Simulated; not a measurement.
Hg2Ru2O7

Input file:

```
crystal:
  lattice:
    - [0.0, 5.100545, 5.100545]
    - [5.100545, 0.0, 5.100545]
    - [5.100545, 5.100545, 0.0]
  atoms:
    - { symbol: Hg, position: [0.125, 0.125, 0.125] }
    - { symbol: Hg, position: [0.625, 0.125, 0.125] }
    - { symbol: Hg, position: [0.125, 0.125, 0.625] }
    - { symbol: Hg, position: [0.125, 0.625, 0.125] }
    - { symbol: Ru, position: [0.625, 0.625, 0.625], spin: 2.0 }
    - { symbol: Ru, position: [0.125, 0.625, 0.625], spin: 2.0 }
    - { symbol: Ru, position: [0.625, 0.625, 0.125], spin: 2.0 }
    - { symbol: Ru, position: [0.625, 0.125, 0.625], spin: 2.0 }
    - { symbol: O, position: [0.5584318904, 0.9415681096, 0.9415681096] }
    - { symbol: O, position: [0.6915681096, 0.3084318904, 0.6915681096] }
    - { symbol: O, position: [0.9415681096, 0.5584318904, 0.5584318904] }
    - { symbol: O, position: [0.3084318904, 0.6915681096, 0.3084318904] }
    - { symbol: O, position: [0.9415681096, 0.5584318904, 0.9415681096] }
    - { symbol: O, position: [0.6915681096, 0.6915681096, 0.3084318904] }
    - { symbol: O, position: [0.5584318904, 0.9415681096, 0.5584318904] }
    - { symbol: O, position: [0.3084318904, 0.3084318904, 0.6915681096] }
    - { symbol: O, position: [0.6915681096, 0.3084318904, 0.3084318904] }
    - { symbol: O, position: [0.9415681096, 0.9415681096, 0.5584318904] }
    - { symbol: O, position: [0.3084318904, 0.6915681096, 0.6915681096] }
    - { symbol: O, position: [0.5584318904, 0.5584318904, 0.9415681096] }
    - { symbol: O, position: [0.0, 0.0, 0.0] }
    - { symbol: O, position: [0.25, 0.25, 0.25] }
magnetization:
  spin_polarized: true
kpoints:
  mp_grid: { grid: [6, 6, 6] }
scf:
  occupations: { method: fermi_dirac, width: 0.05 }
hamiltonian:
  xc: r2scan
  pseudopotentials: { kind: paw }
output:
  forces: true
  stress: true
  populations: true
  efg:
    quadrupole_moments_barn: { Hg: 0.387, Ru: 0.079, O: -0.02558 }
    contact_densities: true
  write_density: true
  write_potential: true
  elf: true
  volumetric_format: npy
```

Run with:

```sh
dft run input.yaml --threads 2 --pin off --max-ram 5120MiB --backend cpu --events-out ev --progress --plain --runs-dir out
```

Space group Fd-3m; computed pressure about 3 GPa in this cell; the SCF solution may not be the lowest one; the program warned that another magnetic order may lie lower; spin-polarised.

The calculation used an electronic-structure code, DFT, r2SCAN, plane-wave PAW, default files, scalar-relativistic.

Predict the valence pseudo-density, electron localisation function and spin density between the atoms.

Ru–O (1.93 Å): ρ is about 0.98 e/Å³ halfway; the ELF peaks at about 0.80 in the valence shell of O, 0.6 Å from its nucleus, and is about 0.20 at the midpoint; no shared electron pair shows on this line.
Hg–O (2.21 Å): the density is about 0.58 e/Å³ at the midpoint; the ELF peaks at about 0.85 in the valence shell of O, 0.6 Å from its nucleus, and drops to about 0.15 between the two atoms (no localised pair shows between them).
The largest spin moments sit on Ru: +1.4 μB (×4) in one cell of 22 atoms, with smaller moments on O (up to +0.23 μB): parallel main moments (a ferromagnetic arrangement) in this solution. The cell of the calculation (22 atoms) carries 11.1 μB of net spin moment.

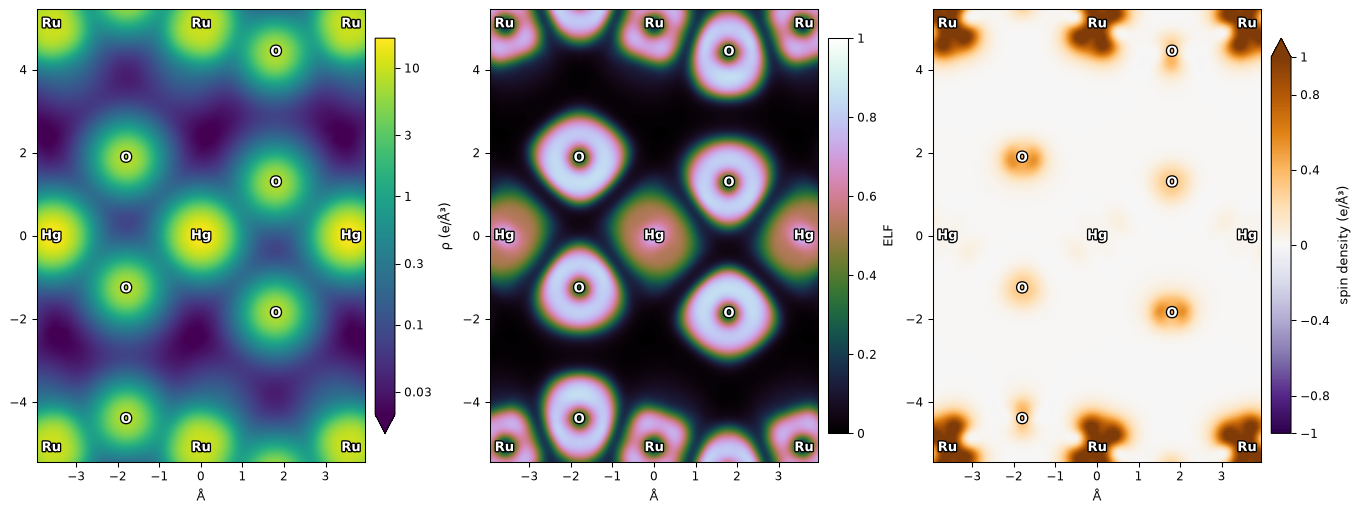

Computed valence pseudo-density, electron localisation function and spin density on the (011̄) plane of the calculation cell, in this order. 

The density is the valence pseudo-density of a PAW calculation; it isn't the true density close to the nuclei.

Timing: the run behind this (22 atoms in its input) took 4.1 min on 2 threads of Arm Neoverse V2, with a peak memory of 2.1 GiB. The host was shared with other jobs. The program was a development build.
